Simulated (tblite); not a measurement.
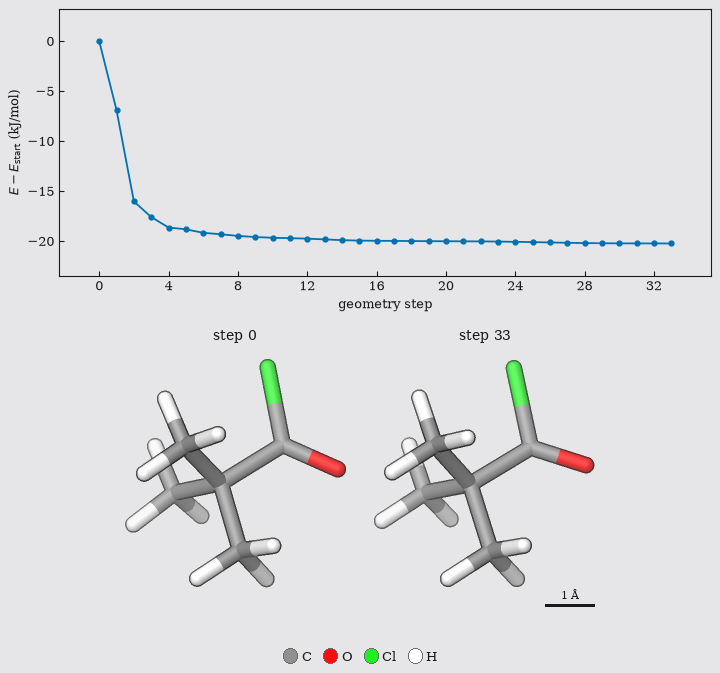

First and last geometry of a relaxation of C5H9ClO, with the history of the run. The picture is a stick view, seen from a free direction.

Method: tblite, GFN2-xTB geometry optimisation, gas phase. 

> Read the history and describe the run.

It converged. The largest moves after the best rigid fit, 0.095 Å, are those of O and H atoms. By element the largest moves are O 0.095 Å, H 0.094 Å, Cl 0.083 Å, C 0.071 Å. Near-neighbour distances that change, for instance: C–O 1.232 → 1.184 Å, C–C 1.550 → 1.508 Å, C–Cl 1.738 → 1.776 Å, C–H 1.108 → 1.088 Å. Among the angles between lasting bonds that change: C–C–O 121.3° → 128.3°, O–C–Cl 124.1° → 118.6°, C–C–H 112.2° → 109.4°. Over 33 geometry steps the energy falls by 20.2 kJ/mol.

| step | E − E(0), kJ/mol |
| --- | --- |
| 0 | 0.00 |
| 1 | -6.90 |
| 2 | -16.03 |
| 3 | -17.60 |
| 4 | -18.64 |
| 5 | -18.82 |
| 6 | -19.17 |
| 7 | -19.31 |
| 8 | -19.48 |
| 9 | -19.59 |
| 10 | -19.66 |
| 11 | -19.71 |
| 12 | -19.75 |
| 14 | -19.90 |
| 15 | -19.95 |
| 16 | -19.97 |
| 17 | -19.98 |
| 18 | -19.99 |
| 20 | -20.01 |
| 21 | -20.02 |
| 22 | -20.03 |
| 23 | -20.05 |
| 25 | -20.10 |
| 26 | -20.13 |
| 27 | -20.17 |
| 28 | -20.20 |
| 29 | -20.21 |
| 31 | -20.23 |
| 32 | -20.23 |
| 33 | -20.23 |

The GFN2-xTB geometry optimisation behind this (16 atoms in its input) took 0.21 s on one thread of Arm Neoverse V1, with a peak memory of 0.18 GiB. The host was shared with other jobs, which can slow a run.
